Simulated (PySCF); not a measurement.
**CH₅BFNO: core binding energies at several levels of theory**

Aim: compute the core binding energies of CH₅BFNO (`NBOCF`) at several levels, and see how far they spread and what each costs.

Programs: PySCF 2.14.0, with density-fitted response routines of our own. Each step states its level of theory. These are calculated values for one molecule in the gas phase, unless marked as measured. Atoms count from 0, in the outputs and in this text.

**1. The starting structure**

10 atoms, charge 0, multiplicity 1; geometry from: GFN2-xTB. The atoms were then displaced at random by about 0.01 Å, so the start is not that level's minimum.

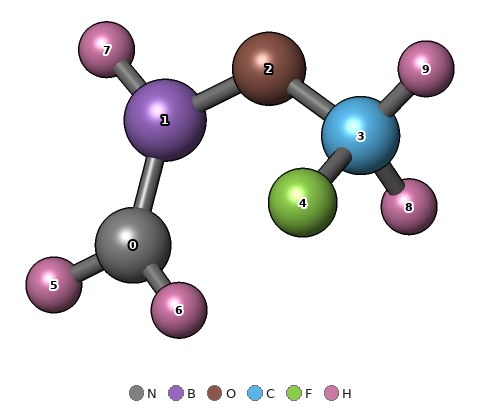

As it starts; nitrogen grey, boron purple, oxygen brown, carbon blue, fluorine green, hydrogen pink, atoms numbered.

**2. Optimising the geometry at PBE0-D3(BJ)/def2-SVP**

The job: settings as JSON, then the geometry in Å.

```
{"job": {"xc": "PBE0", "basis": "def2-SVP", "d3": "d3bj", "grid": 1, "shake": 0.01, "kind": "geom"}, "charge": 0, "multiplicity": 1}
N     -1.314210     0.382370    -0.411690
B     -0.950160    -0.522840     0.543040
O      0.340240    -0.728660     0.910340
C      1.451350    -0.010590     0.440250
F      1.496910    -0.055380    -0.944970
H     -2.293070     0.539620    -0.700820
H     -0.680000     0.944850    -0.968430
H     -1.710300    -1.171970     1.105260
H      1.361840     1.063310     0.725530
H      2.347850    -0.461640     0.825610
```

On the command line:

```
$ OMP_NUM_THREADS=1 python probes_run.py task.json out
```

This one command runs all jobs of the session in turn.

The program printed:

```text
step   0  E = -295.31982959  max force = 0.045192
step   1  E = -295.32594461  max force = 0.010405
step   2  E = -295.32606734  max force = 0.005345
step   3  E = -295.32637264  max force = 0.001595
step   4  E = -295.32640589  max force = 0.001406
step   5  E = -295.32644041  max force = 0.000622
step   6  E = -295.32644945  max force = 0.000436
optimisation converged
```

Run time: 15 s. Hardware: 1 thread of Arm Neoverse V2, shared host; peak memory 0.39 GiB.

Step by step:

| step | energy from step 0 (eV) | largest force component (eV/Å) |
| --- | --- | --- |
| 0 | 0.0000 | 2.3239 |
| 1 | -0.1664 | 0.5350 |
| 2 | -0.1697 | 0.2749 |
| 3 | -0.1780 | 0.0820 |
| 4 | -0.1790 | 0.0723 |
| 5 | -0.1799 | 0.0320 |
| 6 | -0.1801 | 0.0224 |

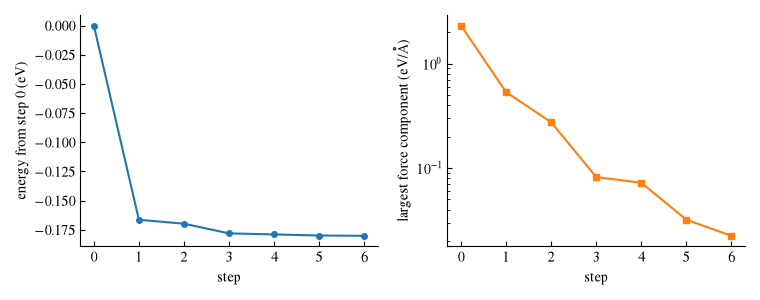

Energy and force, step by step.

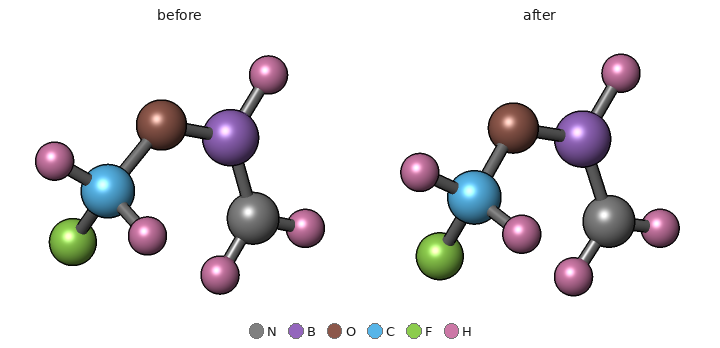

Before and after, at one scale.

Distances of close pairs at the start and the end, largest changes first:

| bond | before (Å) | after (Å) | change (Å) |
| --- | --- | --- | --- |
| B1–H7 | 1.147 | 1.208 | +0.061 |
| O2–C3 | 1.404 | 1.366 | -0.038 |
| N0–B1 | 1.365 | 1.397 | +0.032 |
| C3–H9 | 1.075 | 1.101 | +0.026 |
| B1–O2 | 1.357 | 1.382 | +0.025 |
| N0–H5 | 1.033 | 1.010 | -0.023 |
| C3–F4 | 1.387 | 1.375 | -0.011 |
| C3–H8 | 1.115 | 1.107 | -0.008 |

The end geometry stands in the next job.

| at the end point | value |
| --- | --- |
| point group (found at 0.08 Å tolerance) | C1 |
| rotational constants (GHz, main isotopes) | 8.811, 4.275, 3.110 |
| dipole moment (D) | 1.91 |

**3. Core-electron binding energies: SCAN, X2C**

The job: settings as JSON, then the geometry in Å.

```
{"job": {"kind": "xps"}, "charge": 0, "multiplicity": 1}
N     -1.296993     0.328604    -0.464729
B     -0.898350    -0.629095     0.471365
O      0.419256    -0.796207     0.854000
C      1.395839     0.091113     0.501378
F      1.513929     0.198700    -0.864754
H     -2.265807     0.444211    -0.724795
H     -0.643876     0.853269    -1.032601
H     -1.707785    -1.346560     1.008173
H      1.178407     1.107028     0.883047
H      2.359230    -0.272450     0.892329
```

With the program's defaults for keys left out, this is: delta-SCF UKS SCAN, pcX-2 on the ionised atom, pcseg-1 elsewhere, spin-free X2C.

The program printed:

```text
ground state, core basis on atom 0 (N), 126 functions
  cycle   1  E = -295.81632119  |g| = 7.34e-01
  cycle   2  E = -295.66247052  |g| = 1.17e+00
  cycle   3  E = -295.91388779  |g| = 9.57e-02
  cycle   4  E = -295.91510191  |g| = 5.67e-02
  cycle   5  E = -295.91565385  |g| = 1.48e-02
  cycle   6  E = -295.91570223  |g| = 3.47e-03
  cycle   7  E = -295.91570653  |g| = 8.09e-04
  cycle   8  E = -295.91570477  |g| = 4.73e-04
  E(ground) = -295.92026429 Eh
hole in N 1s of atom 0
  cycle   1  E = -280.33327129  |g| = 1.86e+00
  cycle   2  E = -279.86929338  |g| = 1.96e+00
  cycle   3  E = -280.95966402  |g| = 4.21e-01
  cycle   4  E = -280.96870627  |g| = 3.66e-01
  cycle   5  E = -281.01919495  |g| = 4.74e-02
  cycle   6  E = -281.01966037  |g| = 3.37e-02
  cycle   7  E = -281.02001746  |g| = 4.49e-03
  cycle   8  E = -281.02002471  |g| = 2.27e-03
  cycle   9  E = -281.02002685  |g| = 7.07e-04
  cycle  10  E = -281.02002775  |g| = 2.17e-04
  E(ion) = -281.02335452 Eh   <S^2> = 0.7638   hole on atom = 1.000   binding energy = 405.366 eV
ground state, core basis on atom 1 (B), 126 functions
  cycle   1  E = -295.89892767  |g| = 5.12e-02
  cycle   2  E = -295.89890345  |g| = 2.95e-02
  cycle   3  E = -295.89906435  |g| = 1.47e-02
  cycle   4  E = -295.89910895  |g| = 5.27e-03
  cycle   5  E = -295.89911469  |g| = 7.51e-04
  cycle   6  E = -295.89911410  |g| = 2.74e-04
  E(ground) = -295.90691980 Eh
hole in B 1s of atom 1
  cycle   1  E = -288.27791671  |g| = 1.17e+00
  cycle   2  E = -286.97381796  |g| = 1.84e+00
  cycle   3  E = -288.55144837  |g| = 5.28e-01
  cycle   4  E = -288.64494509  |g| = 2.55e-01
  cycle   5  E = -288.66355707  |g| = 1.08e-01
  cycle   6  E = -288.66814135  |g| = 3.31e-02
  cycle   7  E = -288.66860547  |g| = 2.12e-02
  cycle   8  E = -288.66881560  |g| = 1.04e-02
  cycle   9  E = -288.66892798  |g| = 5.84e-03
  cycle  10  E = -288.66897836  |g| = 4.29e-03
  cycle  11  E = -288.66901147  |g| = 1.23e-03
  cycle  12  E = -288.66901388  |g| = 5.12e-04
  cycle  13  E = -288.66901427  |g| = 1.06e-04
  E(ion) = -288.67663152 Eh   <S^2> = 0.8010   hole on atom = 1.000   binding energy = 196.746 eV
ground state, core basis on atom 2 (O), 126 functions
  cycle   1  E = -295.93234252  |g| = 1.00e-01
  cycle   2  E = -295.93154100  |g| = 8.14e-02
  cycle   3  E = -295.93209673  |g| = 5.80e-02
  cycle   4  E = -295.93265199  |g| = 8.05e-03
  cycle   5  E = -295.93266364  |g| = 9.66e-04
  cycle   6  E = -295.93266346  |g| = 2.54e-04
  E(ground) = -295.93676407 Eh
hole in O 1s of atom 2
  cycle   1  E = -275.31309534  |g| = 2.23e+00
  cycle   2  E = -274.69379161  |g| = 2.30e+00
  cycle   3  E = -275.99311131  |g| = 6.08e-01
  cycle   4  E = -276.05115695  |g| = 4.38e-01
  cycle   5  E = -276.12355814  |g| = 5.10e-02
  cycle   6  E = -276.12442402  |g| = 1.24e-02
  cycle   7  E = -276.12448160  |g| = 5.63e-03
  cycle   8  E = -276.12449295  |g| = 2.77e-03
  cycle   9  E = -276.12449645  |g| = 7.60e-04
  cycle  10  E = -276.12449598  |g| = 1.58e-04
  E(ion) = -276.12995467 Eh   <S^2> = 0.7614   hole on atom = 1.000   binding energy = 538.971 eV
ground state, core basis on atom 3 (C), 126 functions
  cycle   1  E = -295.90666974  |g| = 9.48e-02
  cycle   2  E = -295.90408214  |g| = 1.41e-01
  cycle   3  E = -295.90760427  |g| = 2.22e-02
  cycle   4  E = -295.90767349  |g| = 1.22e-02
  cycle   5  E = -295.90770032  |g| = 7.95e-04
  cycle   6  E = -295.90770085  |g| = 3.02e-04
  E(ground) = -295.91375940 Eh
hole in C 1s of atom 3
  cycle   1  E = -284.53312291  |g| = 1.49e+00
  cycle   2  E = -280.78258288  |g| = 2.90e+00
  cycle   3  E = -284.70793296  |g| = 9.13e-01
  cycle   4  E = -284.99260352  |g| = 4.62e-01
  cycle   5  E = -285.06152689  |g| = 1.47e-01
  cycle   6  E = -285.06834772  |g| = 4.29e-02
  cycle   7  E = -285.06904912  |g| = 1.43e-02
  cycle   8  E = -285.06913056  |g| = 6.70e-03
  cycle   9  E = -285.06915381  |g| = 3.23e-03
  cycle  10  E = -285.06915798  |g| = 1.82e-03
  cycle  11  E = -285.06915968  |g| = 4.84e-04
  E(ion) = -285.07640004 Eh   <S^2> = 0.7725   hole on atom = 1.000   binding energy = 294.900 eV
ground state, core basis on atom 4 (F), 126 functions
  cycle   1  E = -295.94662078  |g| = 1.16e-01
  cycle   2  E = -295.94640624  |g| = 5.02e-02
  cycle   3  E = -295.94621817  |g| = 6.22e-02
  cycle   4  E = -295.94675396  |g| = 5.80e-03
  cycle   5  E = -295.94676196  |g| = 1.04e-03
  cycle   6  E = -295.94676124  |g| = 2.91e-04
  E(ground) = -295.95558567 Eh
hole in F 1s of atom 4
  cycle   1  E = -269.59257947  |g| = 2.58e+00
  cycle   2  E = -269.17765115  |g| = 2.32e+00
  cycle   3  E = -270.29548931  |g| = 6.79e-01
  cycle   4  E = -270.39755687  |g| = 4.63e-01
  cycle   5  E = -270.47559848  |g| = 9.29e-02
  cycle   6  E = -270.47800073  |g| = 4.91e-02
  cycle   7  E = -270.47904642  |g| = 9.94e-03
  cycle   8  E = -270.47908981  |g| = 2.78e-03
  cycle   9  E = -270.47909239  |g| = 5.04e-04
  cycle  10  E = -270.47909352  |g| = 1.17e-04
  E(ion) = -270.49494500 Eh   <S^2> = 0.7572   hole on atom = 1.000   binding energy = 692.819 eV
```

Wall time 17 s (1 thread of Arm Neoverse V2, shared host); peak memory 0.44 GiB.

Binding energies by hole, beside the orbital energy of the ground state; the difference holds orbital relaxation and, for a density functional, its self-interaction error:

| hole | stands for | environment | ΔSCF (eV) | −ε (eV) | ⟨S²⟩ |
| --- | --- | --- | --- | --- | --- |
| N1s on N0 | N0 | nitrogen bonded to B, 2 H | 405.37 | 385.9 | 0.764 |
| B1s on B1 | B1 | boron bonded to N, O, H | 196.75 | 180.5 | 0.801 |
| O1s on O2 | O2 | oxygen bonded to C, B | 538.97 | 517.1 | 0.761 |
| C1s on C3 | C3 | sp3 CH2 bonded to F and O | 294.90 | 277.2 | 0.773 |
| F1s on F4 | F4 | fluorine on an sp3 carbon | 692.82 | 666.7 | 0.757 |

**4. Core holes by ΔSCF: B3LYP, X2C**

Settings changed since step 3:

```diff
@@ -1,2 +1,2 @@
-{"job": {"kind": "xps"}, "charge": 0, "multiplicity": 1}
+{"job": {"kind": "xps", "xc": "B3LYP"}, "charge": 0, "multiplicity": 1}
 N     -1.296993     0.328604    -0.464729
```

Method: delta-SCF UKS B3LYP, pcX-2 on the ionised atom, pcseg-1 elsewhere, spin-free X2C.

The program printed:

```text
ground state, core basis on atom 0 (N), 126 functions
  cycle   1  E = -295.92963862  |g| = 7.53e-01
  cycle   2  E = -295.81007384  |g| = 1.12e+00
  cycle   3  E = -296.03317422  |g| = 7.05e-02
  cycle   4  E = -296.03369463  |g| = 4.75e-02
  cycle   5  E = -296.03409130  |g| = 9.40e-03
  cycle   6  E = -296.03410932  |g| = 1.87e-03
  cycle   7  E = -296.03411178  |g| = 2.71e-04
  E(ground) = -296.03385940 Eh
hole in N 1s of atom 0
  cycle   1  E = -280.45923882  |g| = 1.87e+00
  cycle   2  E = -280.10668282  |g| = 1.91e+00
  cycle   3  E = -281.10546784  |g| = 3.20e-01
  cycle   4  E = -281.11704060  |g| = 2.47e-01
  cycle   5  E = -281.13944220  |g| = 2.64e-02
  cycle   6  E = -281.13963661  |g| = 1.34e-02
  cycle   7  E = -281.13969240  |g| = 2.19e-03
  cycle   8  E = -281.13969515  |g| = 9.02e-04
  cycle   9  E = -281.13969602  |g| = 3.46e-04
  E(ion) = -281.13947887 Eh   <S^2> = 0.7579   hole on atom = 1.000   binding energy = 405.297 eV
ground state, core basis on atom 1 (B), 126 functions
  cycle   1  E = -296.02092314  |g| = 3.47e-02
  cycle   2  E = -296.02094332  |g| = 1.38e-02
  cycle   3  E = -296.02097105  |g| = 8.88e-03
  cycle   4  E = -296.02098861  |g| = 2.18e-03
  cycle   5  E = -296.02099004  |g| = 2.13e-04
  E(ground) = -296.02076860 Eh
hole in B 1s of atom 1
  cycle   1  E = -288.38264929  |g| = 1.17e+00
  cycle   2  E = -287.88296730  |g| = 1.44e+00
  cycle   3  E = -288.70581933  |g| = 3.99e-01
  cycle   4  E = -288.76210510  |g| = 1.95e-01
  cycle   5  E = -288.77693217  |g| = 6.37e-02
  cycle   6  E = -288.77838887  |g| = 2.59e-02
  cycle   7  E = -288.77866697  |g| = 5.76e-03
  cycle   8  E = -288.77868538  |g| = 2.12e-03
  cycle   9  E = -288.77869302  |g| = 1.31e-03
  cycle  10  E = -288.77869588  |g| = 7.33e-04
  cycle  11  E = -288.77869711  |g| = 1.58e-04
  E(ion) = -288.77848409 Eh   <S^2> = 0.7647   hole on atom = 1.000   binding energy = 197.073 eV
ground state, core basis on atom 2 (O), 126 functions
  cycle   1  E = -296.05042890  |g| = 6.87e-02
  cycle   2  E = -296.05024086  |g| = 4.42e-02
  cycle   3  E = -296.05037635  |g| = 3.55e-02
  cycle   4  E = -296.05058538  |g| = 3.89e-03
  cycle   5  E = -296.05058919  |g| = 5.66e-04
  cycle   6  E = -296.05058906  |g| = 1.31e-04
  E(ground) = -296.05045024 Eh
hole in O 1s of atom 2
  cycle   1  E = -275.44611443  |g| = 2.24e+00
  cycle   2  E = -275.02346475  |g| = 2.21e+00
  cycle   3  E = -276.18649411  |g| = 4.45e-01
  cycle   4  E = -276.21510536  |g| = 3.17e-01
  cycle   5  E = -276.25243546  |g| = 3.36e-02
  cycle   6  E = -276.25278653  |g| = 1.03e-02
  cycle   7  E = -276.25282752  |g| = 3.11e-03
  cycle   8  E = -276.25283043  |g| = 1.23e-03
  cycle   9  E = -276.25283094  |g| = 2.02e-04
  E(ion) = -276.25269358 Eh   <S^2> = 0.7566   hole on atom = 1.000   binding energy = 538.724 eV
ground state, core basis on atom 3 (C), 126 functions
  cycle   1  E = -296.02626171  |g| = 6.76e-02
  cycle   2  E = -296.02547314  |g| = 8.63e-02
  cycle   3  E = -296.02674194  |g| = 1.39e-02
  cycle   4  E = -296.02676816  |g| = 7.24e-03
  cycle   5  E = -296.02677896  |g| = 7.13e-04
  cycle   6  E = -296.02677849  |g| = 1.34e-04
  E(ground) = -296.02669928 Eh
hole in C 1s of atom 3
  cycle   1  E = -284.65518413  |g| = 1.50e+00
  cycle   2  E = -281.65326454  |g| = 2.72e+00
  cycle   3  E = -284.90390677  |g| = 8.17e-01
  cycle   4  E = -285.13469868  |g| = 3.79e-01
  cycle   5  E = -285.18232390  |g| = 1.08e-01
  cycle   6  E = -285.18615544  |g| = 3.26e-02
  cycle   7  E = -285.18651603  |g| = 1.08e-02
  cycle   8  E = -285.18656485  |g| = 3.84e-03
  cycle   9  E = -285.18657214  |g| = 1.74e-03
  cycle  10  E = -285.18657331  |g| = 7.06e-04
  cycle  11  E = -285.18657390  |g| = 1.61e-04
  E(ion) = -285.18648961 Eh   <S^2> = 0.7617   hole on atom = 1.000   binding energy = 294.977 eV
ground state, core basis on atom 4 (F), 126 functions
  cycle   1  E = -296.07209794  |g| = 8.25e-02
  cycle   2  E = -296.07191907  |g| = 4.72e-02
  cycle   3  E = -296.07200830  |g| = 3.97e-02
  cycle   4  E = -296.07222604  |g| = 2.90e-03
  cycle   5  E = -296.07222678  |g| = 6.88e-04
  cycle   6  E = -296.07222845  |g| = 9.50e-05
  E(ground) = -296.07210210 Eh
hole in F 1s of atom 4
  cycle   1  E = -269.72947224  |g| = 2.60e+00
  cycle   2  E = -269.59608963  |g| = 2.21e+00
  cycle   3  E = -270.53695562  |g| = 5.00e-01
  cycle   4  E = -270.56223291  |g| = 4.05e-01
  cycle   5  E = -270.62260686  |g| = 4.09e-02
  cycle   6  E = -270.62298654  |g| = 2.53e-02
  cycle   7  E = -270.62325609  |g| = 3.67e-03
  cycle   8  E = -270.62326204  |g| = 1.08e-03
  cycle   9  E = -270.62326253  |g| = 2.00e-04
  E(ion) = -270.62329139 Eh   <S^2> = 0.7550   hole on atom = 1.000   binding energy = 692.497 eV
```

Run time: 18 s. Hardware: 1 thread of Arm Neoverse V2, shared host; peak memory 0.53 GiB.

Binding energies by hole, beside the orbital energy of the ground state; the difference holds orbital relaxation and, for a density functional, its self-interaction error:

| hole | stands for | environment | ΔSCF (eV) | −ε (eV) | ⟨S²⟩ |
| --- | --- | --- | --- | --- | --- |
| N1s on N0 | N0 | nitrogen bonded to B, 2 H | 405.30 | 389.7 | 0.758 |
| B1s on B1 | B1 | boron bonded to N, O, H | 197.07 | 184.1 | 0.765 |
| O1s on O2 | O2 | oxygen bonded to C, B | 538.72 | 521.3 | 0.757 |
| C1s on C3 | C3 | sp3 CH2 bonded to F and O | 294.98 | 280.5 | 0.762 |
| F1s on F4 | F4 | fluorine on an sp3 carbon | 692.50 | 672.1 | 0.755 |

**5. X-ray photoelectron lines: PBE0, X2C**

Settings changed since step 4:

```diff
@@ -1,2 +1,2 @@
-{"job": {"kind": "xps", "xc": "B3LYP"}, "charge": 0, "multiplicity": 1}
+{"job": {"kind": "xps", "xc": "PBE0"}, "charge": 0, "multiplicity": 1}
 N     -1.296993     0.328604    -0.464729
```

Level: delta-SCF UKS PBE0, pcX-2 on the ionised atom, pcseg-1 elsewhere, spin-free X2C.

The program printed:

```text
ground state, core basis on atom 0 (N), 126 functions
  cycle   1  E = -295.61075344  |g| = 6.87e-01
  cycle   2  E = -295.54178624  |g| = 9.38e-01
  cycle   3  E = -295.69844284  |g| = 5.85e-02
  cycle   4  E = -295.69881592  |g| = 3.81e-02
  cycle   5  E = -295.69907727  |g| = 7.97e-03
  cycle   6  E = -295.69908985  |g| = 1.70e-03
  cycle   7  E = -295.69909061  |g| = 3.55e-04
  E(ground) = -295.69888633 Eh
hole in N 1s of atom 0
  cycle   1  E = -280.14070980  |g| = 1.87e+00
  cycle   2  E = -279.91170870  |g| = 1.79e+00
  cycle   3  E = -280.79386135  |g| = 2.93e-01
  cycle   4  E = -280.80695623  |g| = 2.05e-01
  cycle   5  E = -280.82245809  |g| = 2.20e-02
  cycle   6  E = -280.82260427  |g| = 1.02e-02
  cycle   7  E = -280.82263801  |g| = 2.13e-03
  cycle   8  E = -280.82264063  |g| = 8.36e-04
  cycle   9  E = -280.82264133  |g| = 3.43e-04
  E(ion) = -280.82247926 Eh   <S^2> = 0.7597   hole on atom = 1.000   binding energy = 404.808 eV
ground state, core basis on atom 1 (B), 126 functions
  cycle   1  E = -295.68544522  |g| = 4.73e-02
  cycle   2  E = -295.68544234  |g| = 1.83e-02
  cycle   3  E = -295.68546363  |g| = 1.57e-02
  cycle   4  E = -295.68551697  |g| = 2.24e-03
  cycle   5  E = -295.68551677  |g| = 3.74e-04
  E(ground) = -295.68533473 Eh
hole in B 1s of atom 1
  cycle   1  E = -288.07403526  |g| = 1.17e+00
  cycle   2  E = -287.71633390  |g| = 1.32e+00
  cycle   3  E = -288.40229142  |g| = 3.83e-01
  cycle   4  E = -288.45691895  |g| = 1.66e-01
  cycle   5  E = -288.46792847  |g| = 5.05e-02
  cycle   6  E = -288.46884644  |g| = 2.11e-02
  cycle   7  E = -288.46904418  |g| = 4.92e-03
  cycle   8  E = -288.46906605  |g| = 2.44e-03
  cycle   9  E = -288.46908081  |g| = 1.49e-03
  cycle  10  E = -288.46908627  |g| = 8.27e-04
  cycle  11  E = -288.46908751  |g| = 2.08e-04
  E(ion) = -288.46891311 Eh   <S^2> = 0.7742   hole on atom = 1.000   binding energy = 196.369 eV
ground state, core basis on atom 2 (O), 126 functions
  cycle   1  E = -295.71653880  |g| = 9.11e-02
  cycle   2  E = -295.71642150  |g| = 3.71e-02
  cycle   3  E = -295.71637034  |g| = 4.17e-02
  cycle   4  E = -295.71666835  |g| = 2.78e-03
  cycle   5  E = -295.71667033  |g| = 4.27e-04
  E(ground) = -295.71657422 Eh
hole in O 1s of atom 2
  cycle   1  E = -275.12651559  |g| = 2.24e+00
  cycle   2  E = -274.83784324  |g| = 2.09e+00
  cycle   3  E = -275.88172200  |g| = 4.04e-01
  cycle   4  E = -275.90975016  |g| = 2.65e-01
  cycle   5  E = -275.93567777  |g| = 2.87e-02
  cycle   6  E = -275.93594298  |g| = 6.67e-03
  cycle   7  E = -275.93596125  |g| = 2.14e-03
  cycle   8  E = -275.93596278  |g| = 1.19e-03
  cycle   9  E = -275.93596406  |g| = 2.46e-04
  E(ion) = -275.93584365 Eh   <S^2> = 0.7578   hole on atom = 1.000   binding energy = 538.261 eV
ground state, core basis on atom 3 (C), 126 functions
  cycle   1  E = -295.69177039  |g| = 8.25e-02
  cycle   2  E = -295.69097199  |g| = 8.98e-02
  cycle   3  E = -295.69232473  |g| = 2.01e-02
  cycle   4  E = -295.69238992  |g| = 6.73e-03
  cycle   5  E = -295.69239826  |g| = 4.90e-04
  E(ground) = -295.69237337 Eh
hole in C 1s of atom 3
  cycle   1  E = -284.34451212  |g| = 1.50e+00
  cycle   2  E = -282.11434798  |g| = 2.51e+00
  cycle   3  E = -284.67287506  |g| = 6.85e-01
  cycle   4  E = -284.83253605  |g| = 3.38e-01
  cycle   5  E = -284.87119129  |g| = 8.74e-02
  cycle   6  E = -284.87383478  |g| = 2.35e-02
  cycle   7  E = -284.87402712  |g| = 8.32e-03
  cycle   8  E = -284.87405874  |g| = 3.53e-03
  cycle   9  E = -284.87406695  |g| = 1.65e-03
  cycle  10  E = -284.87406884  |g| = 8.85e-04
  cycle  11  E = -284.87406971  |g| = 1.47e-04
  E(ion) = -284.87402351 Eh   <S^2> = 0.7657   hole on atom = 1.000   binding energy = 294.382 eV
ground state, core basis on atom 4 (F), 126 functions
  cycle   1  E = -295.73756625  |g| = 1.10e-01
  cycle   2  E = -295.73742934  |g| = 4.38e-02
  cycle   3  E = -295.73739795  |g| = 4.64e-02
  cycle   4  E = -295.73770303  |g| = 2.59e-03
  cycle   5  E = -295.73770449  |g| = 6.27e-04
  cycle   6  E = -295.73770452  |g| = 1.04e-04
  E(ground) = -295.73769197 Eh
hole in F 1s of atom 4
  cycle   1  E = -269.41349384  |g| = 2.60e+00
  cycle   2  E = -269.41511545  |g| = 2.08e+00
  cycle   3  E = -270.24758496  |g| = 4.33e-01
  cycle   4  E = -270.26655656  |g| = 3.42e-01
  cycle   5  E = -270.30998799  |g| = 3.04e-02
  cycle   6  E = -270.31021696  |g| = 1.77e-02
  cycle   7  E = -270.31034837  |g| = 2.42e-03
  cycle   8  E = -270.31035091  |g| = 8.68e-04
  cycle   9  E = -270.31035128  |g| = 2.01e-04
  E(ion) = -270.31044324 Eh   <S^2> = 0.7557   hole on atom = 1.000   binding energy = 691.911 eV
```

It took 17 s on 1 thread of Arm Neoverse V2, shared host; peak memory 0.53 GiB.

The holes in one table. −ε is the ground-state orbital energy:

| hole | stands for | environment | ΔSCF (eV) | −ε (eV) | ⟨S²⟩ |
| --- | --- | --- | --- | --- | --- |
| N1s on N0 | N0 | nitrogen bonded to B, 2 H | 404.81 | 391.5 | 0.760 |
| B1s on B1 | B1 | boron bonded to N, O, H | 196.37 | 185.0 | 0.774 |
| O1s on O2 | O2 | oxygen bonded to C, B | 538.26 | 523.5 | 0.758 |
| C1s on C3 | C3 | sp3 CH2 bonded to F and O | 294.38 | 281.8 | 0.766 |
| F1s on F4 | F4 | fluorine on an sp3 carbon | 691.91 | 674.5 | 0.756 |

(Part 1 of 3 ends here.)
